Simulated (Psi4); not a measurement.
## Run report: CClF2NSi, geometry relaxation (part 1 of 4)

- system: CClF2NSi, SMILES N#C[Si](F)(F)Cl
- method: PBE/def2-SVP, RKS, dispersion D3(BJ) (Psi4 1.11)

The geometry comes from this level: PBE0-D4/def2-TZVP.

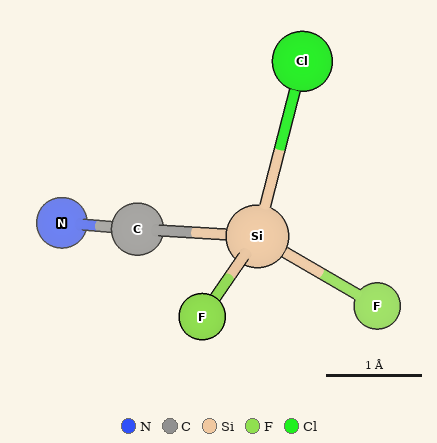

*The input geometry (ball-and-stick view, seen at a tilt).*

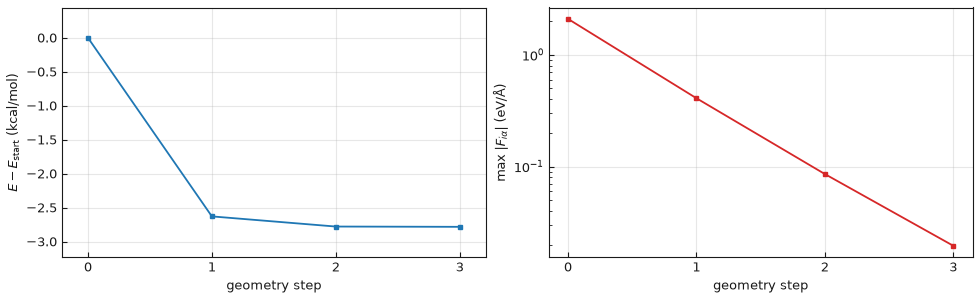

*Progress of the relaxation, step by step (steps are counted from 0).*

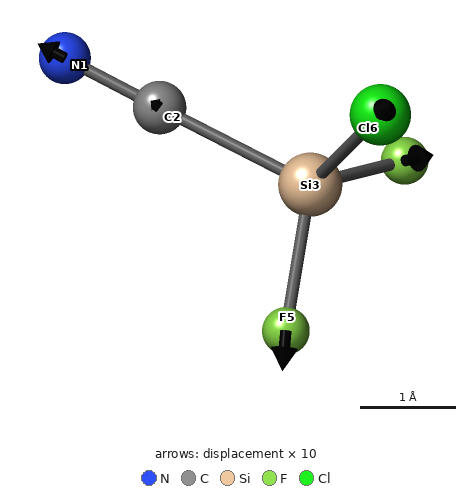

*The starting structure with the displacements as black arrows, magnified 10 times (ball-and-stick view, seen at a tilt). The two geometries are laid on each other by the best rigid fit.*

The energy falls by 2.78 kcal/mol in 3 geometry steps. The largest force component goes from 2.1 to 0.02 eV/Å. The largest moves after the best rigid fit, 0.043 Å, are those of F4 and F5. Largest moves by element: F 0.043 Å, N 0.033 Å, Cl 0.033 Å, C 0.012 Å, Si 0.002 Å. Among the contacts that change: Si3–F4 1.567 → 1.611 Å, Si3–Cl6 1.998 → 2.029 Å, N1–C2 1.150 → 1.172 Å, C2–Si3 1.827 → 1.838 Å. (Atoms are counted from 1 in the order of the input.)

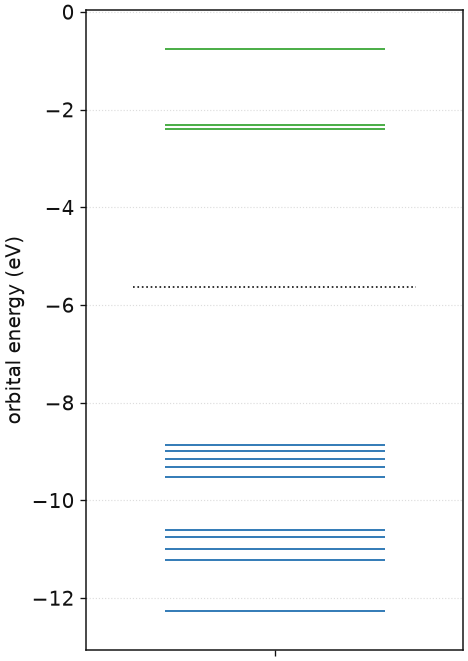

*Orbital energies near the frontier; the dotted line parts filled from empty levels, and levels within 0.02 eV of each other stand side by side.*

Highest filled −8.87 eV, lowest empty −2.39 eV, 6.48 eV apart.

The input and output of the run follow.

**The input (run.py)**
```python
import psi4

psi4.set_memory(1600000000)
psi4.set_num_threads(1)
psi4.core.set_output_file('psi4.out', False)

mol = psi4.geometry("""
0 1
N      1.925400    -1.092200     1.077400
C      1.030100    -0.609300     0.540000
Si    -0.394400     0.176700    -0.290300
F     -1.487900    -0.920300    -0.527700
F      0.087600     0.719200    -1.679000
Cl    -1.118900     1.661900     0.833400
""")

psi4.set_options({
    'basis': 'def2-SVP',
    'geom_maxiter': 60,
})

result, w = psi4.optimize("pbe-d3bj", molecule=mol, return_wfn=True)
print('E =', round(result, 9))
print(mol.to_string(dtype='xyz', units='Angstrom'))
```

Command:
```bash
python run.py
```

**Output**
```
gradient() will perform analytic gradient computation.

   => Loading Basis Set <=

    Name: DEF2-SVP
    Role: ORBITAL
    Keyword: BASIS

   => PBE-D3(BJ): Empirical Dispersion <=

        s6 =       1.000000
        s8 =       0.787500
        a1 =       0.428900
        a2 =       4.440700

         ---------------------------------------------------------
                                   SCF
                              RKS Reference
                        1 Threads,   1525 MiB Core
         ---------------------------------------------------------

  ==> Geometry <==

    Molecular point group: c1
    Full point group: C1

    Geometry (in Angstrom), charge = 0, multiplicity = 1:

       Center              X                  Y                   Z               Mass
    ------------   -----------------  -----------------  -----------------  -----------------
         N            2.220341114848    -1.380763807680     1.072165668021    14.003074004430
         C            1.325041114848    -0.897863807680     0.534765668021    12.000000000000
         SI          -0.099458885152    -0.111863807680    -0.295534331979    27.976926534650
         F           -1.192958885152    -1.208863807680    -0.532934331979    18.998403162730
         F            0.382541114848     0.430636192320    -1.684234331979    18.998403162730
         CL          -0.823958885152     1.373336192320     0.828165668021    34.968852682000

  Running in c1 symmetry.

  Rotational constants: A =      0.09481  B =      0.06313  C =      0.05244 [cm^-1]
  Rotational constants: A =   2842.36767  B =   1892.49651  C =   1572.24087 [MHz]
  Nuclear repulsion =  351.977762816507550

  Charge       = 0
  Multiplicity = 1
  Electrons    = 62
  Nalpha       = 31
  Nbeta        = 31

  ==> Algorithm <==

  SCF Algorithm Type is DF.
  DIIS enabled.
  MOM disabled.
  Fractional occupation disabled.
  Guess Type is SAD.
  Energy threshold   = 1.00e-08
  Density threshold  = 1.00e-08
  Integral threshold = 1.00e-12

  ==> Primary Basis <==

  Basis Set: DEF2-SVP
    Blend: DEF2-SVP
    Number of shells: 40
    Number of basis functions: 92
    Number of Cartesian functions: 98
    Spherical Harmonics?: true
    Max angular momentum: 2

  ==> DFT Potential <==

   => LibXC <=

    Version 7.1.2

   => Composite Functional: PBE-D3BJ2B <=

    PBE GGA Exchange-Correlation Functional

    Deriv               =              1
    GGA                 =           TRUE
    Meta                =          FALSE

    Exchange Hybrid     =          FALSE
    MP2 Hybrid          =          FALSE

   => Exchange Functionals <=

    1.0000     XC_GGA_X_PBE

   => Correlation Functionals <=

    1.0000     XC_GGA_C_PBE

   => LibXC Density Thresholds  <==

    XC_GGA_C_PBE:  1.00E-12
    XC_GGA_X_PBE:  1.00E-15

   => Molecular Quadrature <=

    Radial Scheme          =       TREUTLER
    Pruning Scheme         =           NONE
    Nuclear Scheme         =       TREUTLER

    Blocking Scheme        =         OCTREE
    BS radius alpha        =              1
    Pruning alpha          =              1
    Radial Points          =             75
    Spherical Points       =            302
    Total Points           =         128824
    Total Blocks           =           1044
    Max Points             =            256
    Max Functions          =             88
    Weights Tolerance      =       1.00E-15

   => Loading Basis Set <=

    Name: (DEF2-SVP AUX)
    Role: JKFIT
    Keyword: DF_BASIS_SCF

  ==> Integral Setup <==

  DFHelper Memory: AOs need 0.038 GiB; user supplied 0.879 GiB.
  SCF_SUBTYPE=INCORE selected. In-core MEM_DF algorithm will be used.
  Using in-core AOs.

  ==> MemDFJK: Density-Fitted J/K Matrices <==

    J tasked:                   Yes
    K tasked:                    No
    wK tasked:                   No
    Memory [MiB]:               900
    Algorithm:                 Core
    Schwarz Cutoff:           1E-12
    Mask sparsity (%):       3.4972
    Fitting Condition:        1E-10

   => Auxiliary Basis Set <=

  Basis Set: (DEF2-SVP AUX)
    Blend: DEF2-UNIVERSAL-JKFIT
    Number of shells: 176
    Number of basis functions: 562
    Number of Cartesian functions: 678
    Spherical Harmonics?: true
    Max angular momentum: 4

  Cached 100.0% of DFT collocation blocks in 0.238 [GiB].

  Minimum eigenvalue in the overlap matrix is 3.9191006358E-03.
  Reciprocal condition number of the overlap matrix is 9.9305940613E-04.
    Using symmetric orthogonalization.

  ==> Pre-Iterations <==

  SCF Guess: Superposition of Atomic Densities via on-the-fly atomic UHF (no occupation information).

   -------------------------
    Irrep   Nso     Nmo
   -------------------------
     A         92      92
   -------------------------
    Total      92      92
   -------------------------

  ==> Iterations <==

                           Total Energy        Delta E     RMS |[F,P]|

   @DF-RKS iter SAD: -1040.95213531747163   -1.04095e+03   0.00000e+00
   @DF-RKS iter   1: -1041.09002170926829   -1.37886e-01   7.47311e-03 DIIS/ADIIS
   @DF-RKS iter   2: -1040.63935774909100    4.50664e-01   1.32012e-02 DIIS/ADIIS
   @DF-RKS iter   3: -1041.19545456949504   -5.56097e-01   5.07417e-03 DIIS/ADIIS
   @DF-RKS iter   4: -1041.29533998870193   -9.98854e-02   1.42393e-03 DIIS/ADIIS
   @DF-RKS iter   5: -1041.30154937435395   -6.20939e-03   4.78389e-04 DIIS/ADIIS
   @DF-RKS iter   6: -1041.30230512395178   -7.55750e-04   1.11190e-04 DIIS/ADIIS
   @DF-RKS iter   7: -1041.30235761584504   -5.24919e-05   2.48737e-05 DIIS
   @DF-RKS iter   8: -1041.30236015652326   -2.54068e-06   6.05658e-06 DIIS
   @DF-RKS iter   9: -1041.30236029963794   -1.43115e-07   1.74798e-06 DIIS
   @DF-RKS iter  10: -1041.30236031394861   -1.43107e-08   2.66394e-07 DIIS
   @DF-RKS iter  11: -1041.30236031426489   -3.16277e-10   3.73841e-08 DIIS
   @DF-RKS iter  12: -1041.30236031426784   -2.95586e-12   2.51194e-08 DIIS
   @DF-RKS iter  13: -1041.30236031426875   -9.09495e-13   6.23088e-09 DIIS
  Energy and wave function converged.

  ==> Post-Iterations <==

   Electrons on quadrature grid:
      Ntotal   =   62.0000441352 ; deviation = 4.414e-05

    Orbital Energies [Eh]
    ---------------------

    Doubly Occupied:

       1A   -100.681249     2A    -65.556292     3A    -24.303116
       4A    -24.303047     5A    -14.029809     6A     -9.945662
       7A     -9.218944     8A     -7.047137     9A     -7.039821
      10A     -7.039773    11A     -5.198025    12A     -3.613987
      13A     -3.613493    14A     -3.611646    15A     -1.129016
      16A     -1.108558    17A     -0.846517    18A     -0.803983
      19A     -0.574299    20A     -0.494162    21A     -0.476309
      22A     -0.458339    23A     -0.419840    24A     -0.412808
      25A     -0.401784    26A     -0.391573    27A     -0.351314
      28A     -0.343453    29A     -0.332588    30A     -0.330704
      31A     -0.325285

    Virtual:

      32A     -0.077623    33A     -0.075314    34A     -0.006813
      35A      0.063917    36A      0.080672    37A      0.084537
      38A      0.118549    39A      0.201849    40A      0.320214
      41A      0.335263    42A      0.386056    43A      0.389123
      44A      0.432046    45A      0.469787    46A      0.496728
      47A      0.504733    48A      0.555544    49A      0.593187
      50A      0.613816    51A      0.640745    52A      0.644265
      53A      0.710028    54A      0.719602    55A      0.759442
      56A      0.766733    57A      0.797798    58A      0.814178
      59A      0.878820    60A      0.895421    61A      0.900788
      62A      0.943183    63A      1.083533    64A      1.107214
      65A      1.123188    66A      1.144426    67A      1.194206
      68A      1.221139    69A      1.322373    70A      1.391591
      71A      1.518655    72A      1.523767    73A      1.545498
      74A      1.603005    75A      1.653346    76A      1.696449
      77A      2.148741    78A      2.149080    79A      2.544606
      80A      2.745019    81A      2.755242    82A      2.899394
      83A      2.908998    84A      2.916346    85A      2.922484
      86A      2.930676    87A      3.021321    88A      3.062575
      89A      3.148679    90A      3.198015    91A      3.389680
      92A      3.474817

    Final Occupation by Irrep:
              A
    DOCC [    31 ]
    NA   [    31 ]
    NB   [    31 ]

  @DF-RKS Final Energy: -1041.30236031426875

   => Energetics <=

    Nuclear Repulsion Energy =            351.9777628165075498
    One-Electron Energy =               -2139.6255380364227676
    Two-Electron Energy =                 828.1924810457969670
    DFT Exchange-Correlation Energy =     -81.8415164096768990
    Empirical Dispersion Energy =          -0.0055497304737089
    VV10 Nonlocal Energy =                  0.0000000000000000
    Total Energy =                      -1041.3023603142687534

Computation Completed

Properties will be evaluated at   0.000000,   0.000000,   0.000000 [a0]

Properties computed using the SCF density matrix

 Multipole Moments:

 ------------------------------------------------------------------------------------
     Multipole            Electronic (a.u.)      Nuclear  (a.u.)        Total (a.u.)
 ------------------------------------------------------------------------------------

 L = 1.  Multiply by 2.5417464519 to convert [e a0] to [Debye]
 Dipole X            :         -2.0891957            1.5101730           -0.5790227
 Dipole Y            :          0.9673866           -0.5214814            0.4459052
 Dipole Z            :         -1.4818329            1.3238881           -0.1579447
 Magnitude           :                                                    0.7476933

 ------------------------------------------------------------------------------------

	total time  =          7 seconds =       0.12 minutes

         ------------------------------------------------------------
                                   SCF GRAD
         ------------------------------------------------------------

  ==> Geometry <==

    Molecular point group: c1
    Full point group: C1

    Geometry (in Angstrom), charge = 0, multiplicity = 1:

       Center              X                  Y                   Z               Mass
    ------------   -----------------  -----------------  -----------------  -----------------
         N            2.220341114848    -1.380763807680     1.072165668021    14.003074004430
         C            1.325041114848    -0.897863807680     0.534765668021    12.000000000000
         SI          -0.099458885152    -0.111863807680    -0.295534331979    27.976926534650
         F           -1.192958885152    -1.208863807680    -0.532934331979    18.998403162730
         F            0.382541114848     0.430636192320    -1.684234331979    18.998403162730
         CL          -0.823958885152     1.373336192320     0.828165668021    34.968852682000

  Nuclear repulsion =  351.977762816507550

  ==> Basis Set <==

  Basis Set: DEF2-SVP
    Blend: DEF2-SVP
    Number of shells: 40
    Number of basis functions: 92
    Number of Cartesian functions: 98
    Spherical Harmonics?: true
    Max angular momentum: 2

  ==> DFJKGrad: Density-Fitted SCF Gradients <==

    Gradient:                    1
    J tasked:                  Yes
    K tasked:                   No
    wK tasked:                  No
    Integrals threads:           1
    Memory [MiB]:             1144
    Schwarz Cutoff:          1E-12
    Fitting Condition:       1E-10

   => Auxiliary Basis Set <=

  Basis Set: (DEF2-SVP AUX)
    Blend: DEF2-UNIVERSAL-JKFIT
    Number of shells: 176
    Number of basis functions: 562
    Number of Cartesian functions: 678
    Spherical Harmonics?: true
    Max angular momentum: 4

   => Molecular Quadrature <=

    Radial Scheme          =       TREUTLER
    Pruning Scheme         =           NONE
    Nuclear Scheme         =       TREUTLER

    Blocking Scheme        =         OCTREE
    BS radius alpha        =              1
    Pruning alpha          =              1
    Radial Points          =             75
    Spherical Points       =            302
    Total Points           =         128824
    Total Blocks           =           1044
    Max Points             =            256
    Max Functions          =             88
    Weights Tolerance      =       1.00E-15
```

The Psi4 run behind this (6 atoms in its input) took 23 s (wall time) on one thread of AMD EPYC 7R43 (Zen 3). The host was shared, so the time is rough.
